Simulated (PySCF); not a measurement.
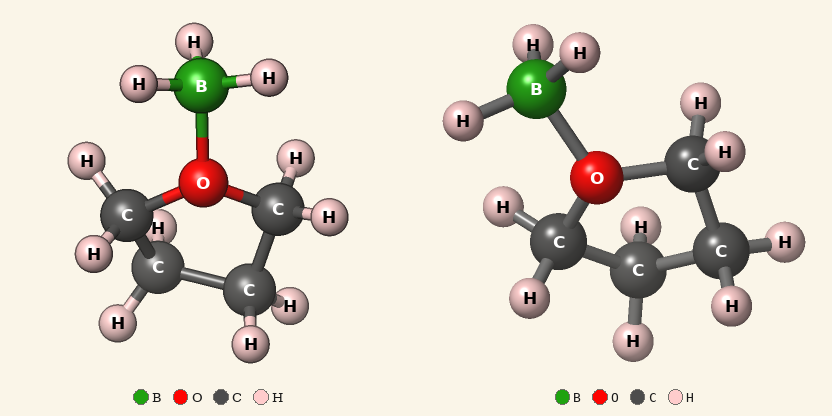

Two views of one molecule.

Computed geometry: PBE0-D3(BJ)/def2-SVP optimisation. No frequency run is at hand to confirm it as a minimum.

> Which formula does it have?

C4H11BO, 17 atoms: 4 carbon, 11 hydrogen, 1 boron and 1 oxygen.

> Count the bonded pairs by element.

8 C–H, 3 C–C, 3 B–H, 2 C–O, 1 B–O. Sticks follow a distance rule.

The parts below concern this one geometry. Atoms keep their numbers from picture to picture.

Geometry

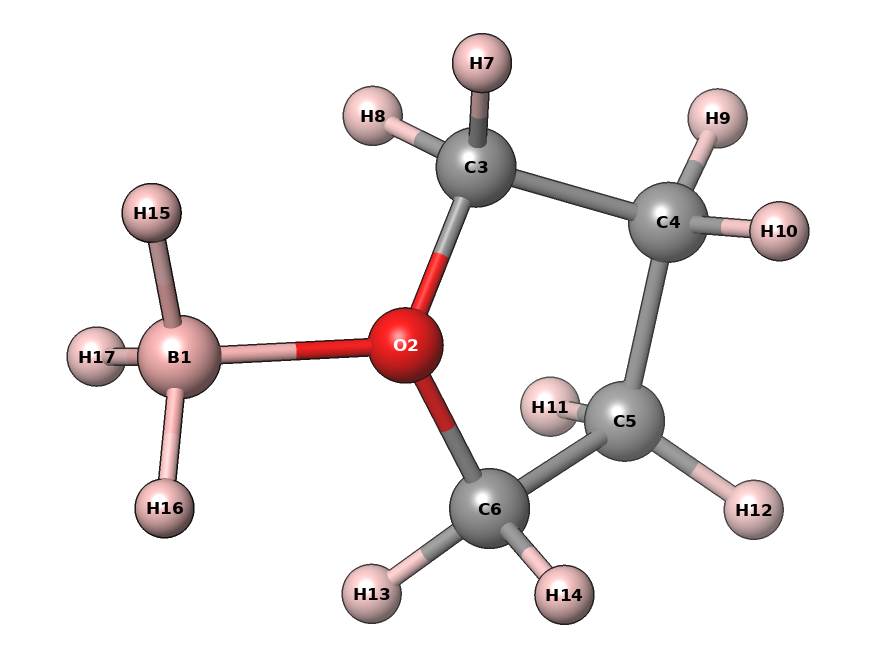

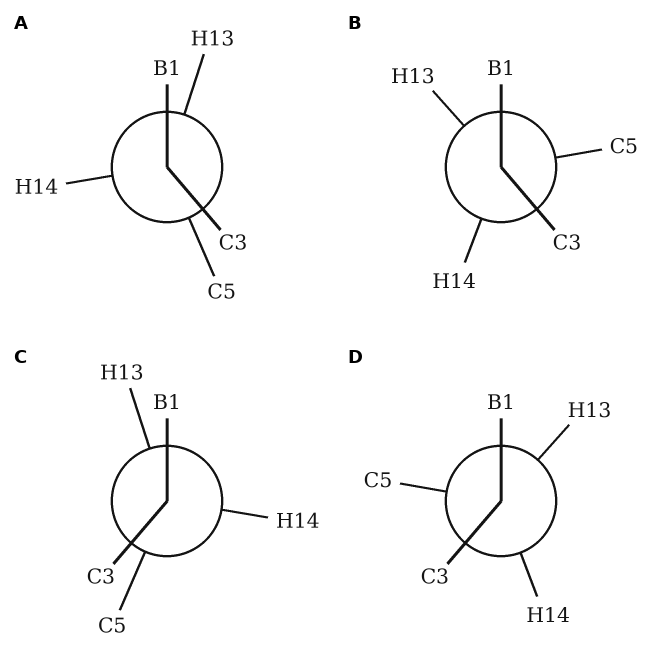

Atoms fade into the background with distance from the viewer. Bonds that would overlap in a projection are set slightly apart. No frequency run is at hand to confirm it as a minimum.

> Which Newman projection shows the view along O2–C6, with O2 in front?

A. The torsion angle C3–O2–C6–C5 is 1°, synperiplanar (eclipsed).

Levels of theory compared

No frequency run is at hand to confirm it as a minimum. Program: PySCF 2.14.0.

Tabulate HOMO–LUMO gap (eV), dipole (D), HOMO energy (eV) at these levels: B3LYP/pcJ-1; KT2/pcSseg-1; PBE0/pcSseg-1; ωB97X-D/def2-SVPD.

| level | HOMO–LUMO gap (eV) | dipole (D) | HOMO energy (eV) |
| --- | --- | --- | --- |
| B3LYP/pcJ-1 | 7.79 | 5.86 | −7.29 |
| KT2/pcSseg-1 | 6.03 | 5.72 | −6.16 |
| PBE0/pcSseg-1 | 8.26 | 5.85 | −7.47 |
| ωB97X-D/def2-SVPD | 11.36 | 5.72 | −9.44 |

Core levels

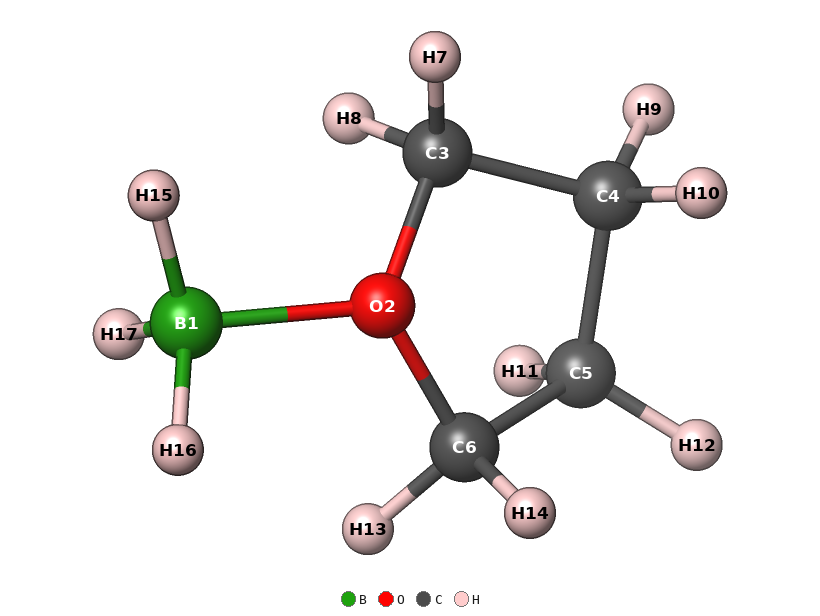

No frequency run is at hand to confirm it as a minimum. Level of theory: delta-SCF UKS SCAN, pcX-2 on the ionised atom (unc-x2c-TZVPall on a metal), pcseg-1 elsewhere, spin-free X2C (PySCF 2.14.0).

Give the core-electron binding energies (to vacuum) of B1 1s, O2 1s, C3 1s, C4 1s.

| atom | level | binding energy (eV) |
| --- | --- | --- |
| B1 | 1s | 194.1 |
| O2 | 1s | 540.0 |
| C3 | 1s | 292.8 |
| C4 | 1s | 291.6 |

Polarisability

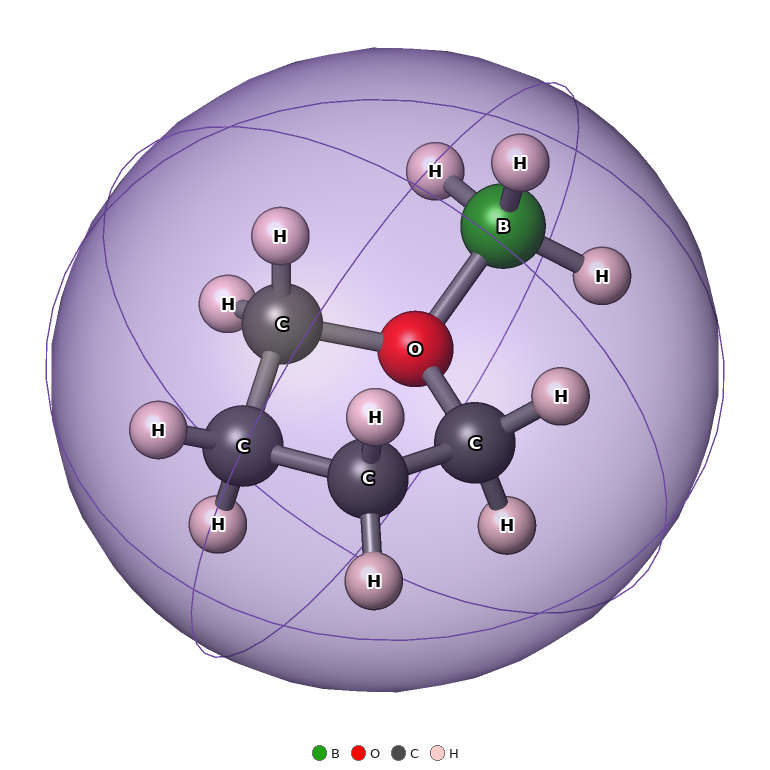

The ellipsoid shows the static dipole polarisability: its half-axes are proportional to the principal values. No frequency run is at hand to confirm it as a minimum. Method: ωB97X-D/def2-SVPD (PySCF 2.14.0).

> How large and how anisotropic is the polarisability?

Principal values 61.7, 70.2, 74.8 bohr³; mean 68.9 bohr³ (10.21 Å³); anisotropy 11.5 bohr³, so the longest axis is 1.21 times the shortest.

Time and hardware: 6 timed runs behind this (inputs of 17 atoms) took 52 s to 5.5 min of wall time each (median 84 s), on one thread of AMD EPYC. For example: PBE0/pcSseg-1 NMR shielding, 52 s; KT2/pcSseg-1 NMR shielding, 63 s; TDDFT wB97X-D/def2-SVPD, 83 s; B3LYP/pcJ-1 indirect spin-spin coupling, 92 s; PBE0-D3(BJ)/def2-SVP geometry optimisation, 5.5 min. Each time covers all that its run computed. The hosts were shared with other jobs.
